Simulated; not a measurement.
A series of calculations on C3H5B

## 1. Relaxation

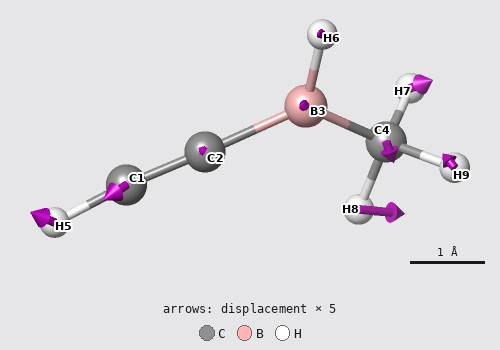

A relaxation of C3H5B (coarse preliminary run). The starting structure is drawn; purple arrows show the displacements, 5 times their true length. The two geometries are superimposed by the best rigid fit.

The picture is a ball-and-stick view, seen from a free direction.

These are results of RKS PBE-D4/def2-SVP, not measurements.

The input:
```yaml
crystal:
  periodic: [false, false, false]
  atoms:
    - {symbol: C, position_ang: [0.262300, 1.476300, -1.839800]}
    - {symbol: C, position_ang: [0.354800, 0.888300, -0.835300]}
    - {symbol: B, position_ang: [0.509500, 0.089900, 0.447200]}
    - {symbol: C, position_ang: [-0.427900, -1.025300, 0.866500]}
    - {symbol: H, position_ang: [0.088600, 2.067200, -2.762500]}
    - {symbol: H, position_ang: [1.468800, 0.325400, 1.157900]}
    - {symbol: H, position_ang: [0.047500, -2.009100, 0.954000]}
    - {symbol: H, position_ang: [-1.266900, -1.096000, 0.101400]}
    - {symbol: H, position_ang: [-0.948200, -0.762800, 1.893300]}
basis:
  gaussian: {orbitals: def2-SVP}
hamiltonian: {xc: pbe, dispersion: d4}
relax: {f_tol: 0.03, max_steps: 250}
```

Q: Which element moves most?

A: Hydrogen: up to 0.16 Å, against 0.09 Å for carbon.

Q: What happened in the run?

A: The largest move after the best rigid fit is that of H8, 0.16 Å. By element the largest moves are H 0.16 Å, C 0.09 Å, B 0.02 Å. Among the contacts that change: C4–H9 1.181 → 1.114 Å, C1–C2 1.168 → 1.233 Å, B3–C4 1.516 → 1.567 Å, C4–H8 1.138 → 1.106 Å. Among the angles between lasting bonds that change: B3–C4–H8 108.4° → 115.7°, B3–C4–H7 114.5° → 109.4°, C2–C1–H5 175.0° → 179.9°. The optimiser took 5 steps. The run took of the order of 13 core-seconds on a shared host.

## 2. Relaxation

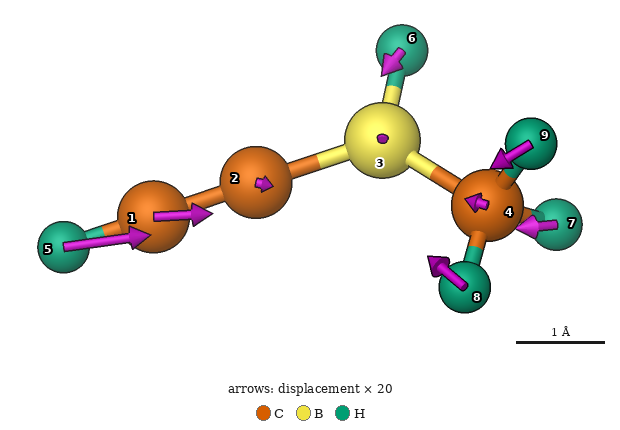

This is a relaxation of C3H5B. The starting structure is drawn; purple arrows show the displacements, magnified 20 times. The two geometries are superimposed by the best rigid fit.

Style: ball-and-stick. Shown at a tilt.

Theory: RKS PBE0-D4/def2-TZVP.

Input file:
```yaml
crystal:
  periodic: [false, false, false]
  atoms:
    - {symbol: C, position_ang: [0.249347, 1.553633, -1.881737]}
    - {symbol: C, position_ang: [0.370622, 0.894508, -0.846799]}
    - {symbol: B, position_ang: [0.516380, 0.079057, 0.426841]}
    - {symbol: C, position_ang: [-0.493178, -1.037416, 0.862180]}
    - {symbol: H, position_ang: [0.144268, 2.131601, -2.790818]}
    - {symbol: H, position_ang: [1.475838, 0.319772, 1.143987]}
    - {symbol: H, position_ang: [0.060030, -1.986886, 1.040355]}
    - {symbol: H, position_ang: [-1.330641, -1.225260, 0.164749]}
    - {symbol: H, position_ang: [-0.904165, -0.775108, 1.863942]}
basis:
  gaussian: {orbitals: def2-TZVP}
hamiltonian: {xc: pbe0, dispersion: d4}
relax: {f_tol: 0.005, max_steps: 200}
```

### Describe the change and its energy.

The largest move after the best rigid fit is that of H5, 0.051 Å. By element the largest moves are H 0.051 Å, C 0.035 Å, B 0.005 Å. Among the contacts that change: C1–C2 1.233 → 1.209 Å, B3–H6 1.222 → 1.199 Å, C1–H5 1.082 → 1.066 Å, C4–H7 1.113 → 1.097 Å. The energy falls by 0.056 eV in 4 geometry steps. The largest force component goes from 1.7 to 0.0019 eV/Å. The run took about 30 core-seconds on a shared host.

## 3. Scan

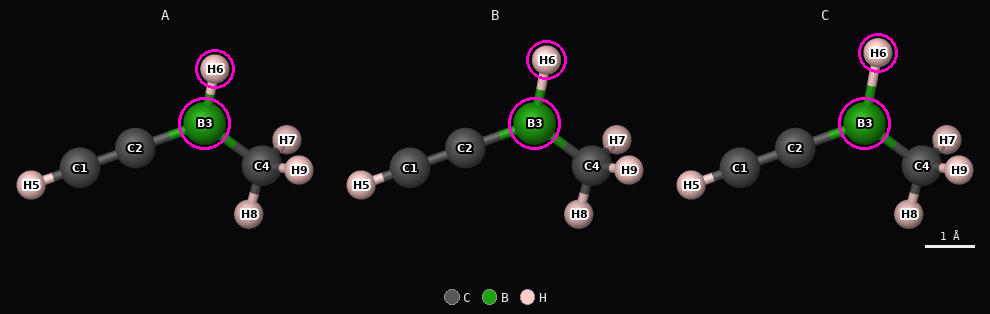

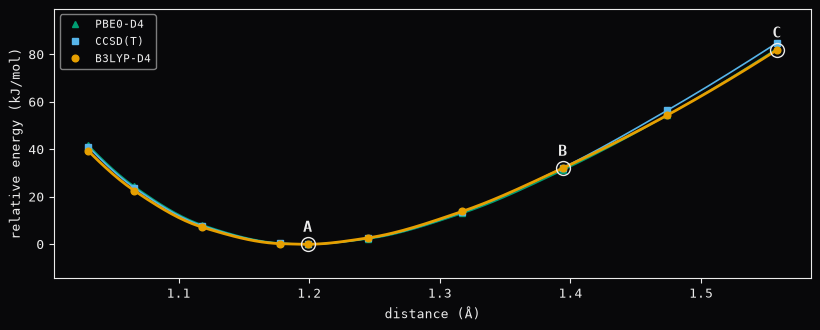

Energy scan for C3H5B, in which the B3–H6 distance is varied, with the rest of the molecule carried along rigidly. The lettered frames are marked on the plot, at the values of B3LYP-D4. Style: ball-and-stick. Shown at a tilt. The ringed atoms are those of the scanned coordinate.

Computed with an electronic-structure code: B3LYP-D4, CCSD(T), PBE0-D4, basis def2-TZVPP, on geometries moved rigidly from the minimum at PBE0-D4/def2-TZVP. Coupled cluster with a frozen core. Energies are counted from the PBE0-D4/def2-TZVP minimum geometry at the same level.

Q: Read off the main features of the energy profile.

A: With B3LYP-D4: of the computed points the lowest is at the distance 1.199 Å, 0.0 kJ/mol. The curvature at the lowest point is about 23 eV/Å² (3.7 mdyn/Å). The well is steeper on the short side, as for any bond. At 1.558 Å the levels give B3LYP-D4 81.9 kJ/mol, PBE0-D4 82.4 kJ/mol, CCSD(T) 84.8 kJ/mol. Closest to CCSD(T) there is PBE0-D4.

The computed points:

Energies in kJ/mol.

```csv
distance (Å),B3LYP-D4,CCSD(T),PBE0-D4
1.031,39.2,41.0,41.7
1.066,22.6,23.9,24.4
1.118,7.2,7.8,8.2
1.178,0.2,0.4,0.5
1.199,0.0,0.0,0.0
1.245,2.7,2.5,2.3
1.317,13.8,13.5,13.0
1.394,32.0,32.2,31.2
1.474,54.4,56.4,54.3
1.558,81.9,84.8,82.4
```

## 4. Scan

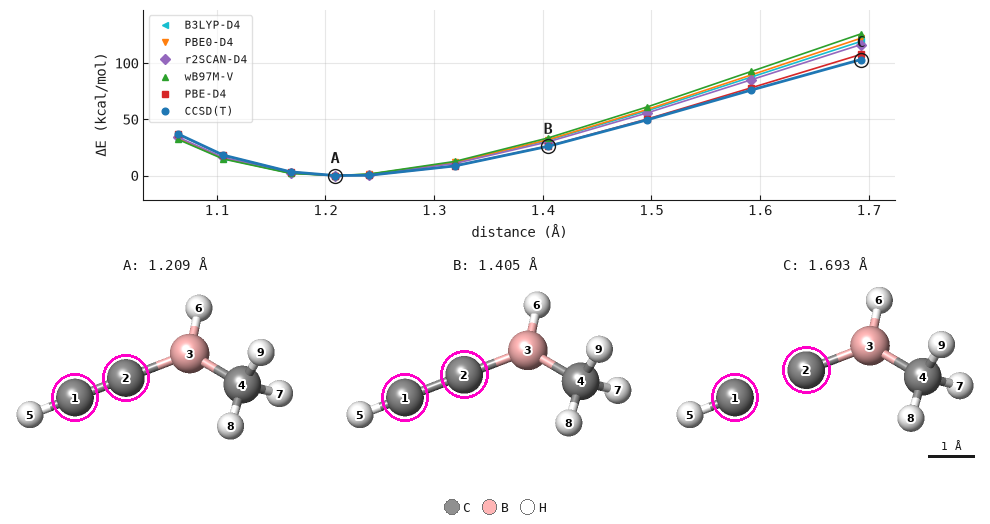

A scan of C3H5B: the C1–C2 distance is varied, with the rest of the molecule carried along rigidly. The lettered frames are marked on the plot, at the values of CCSD(T). The picture is a ball-and-stick view, seen at a tilt. The ringed atoms are those of the scanned coordinate.

Single-point energies from the program with CCSD(T), PBE-D4, wB97M-V, r2SCAN-D4, PBE0-D4, B3LYP-D4 in the def2-TZVPP basis, on geometries moved rigidly from the minimum at PBE0-D4/def2-TZVP. Coupled cluster with a frozen core. Energies are counted from the PBE0-D4/def2-TZVP minimum geometry at the same level.

What does the scan show?

With CCSD(T): the lowest computed point lies at the distance 1.209 Å (0.0 kcal/mol). The end points stand at 37.1 kcal/mol (1.064 Å) and 103.2 kcal/mol (1.693 Å). The curvature at the lowest point is about 100 eV/Å² (17 mdyn/Å). The well is steeper on the short side, as for any bond. At 1.693 Å the levels give CCSD(T) 103.2 kcal/mol, PBE-D4 107.7 kcal/mol, r2SCAN-D4 116.5 kcal/mol, B3LYP-D4 119.3 kcal/mol, PBE0-D4 122.2 kcal/mol, wB97M-V 126.0 kcal/mol. Closest to CCSD(T) there is PBE-D4. At 1.319 Å to 1.693 Å the mean-field solution behind CCSD(T) isn't stable (a lower one of broken symmetry exists), so those energies are less reliable. The T1 diagnostic reaches 0.090, so the single-reference result is less sure there.
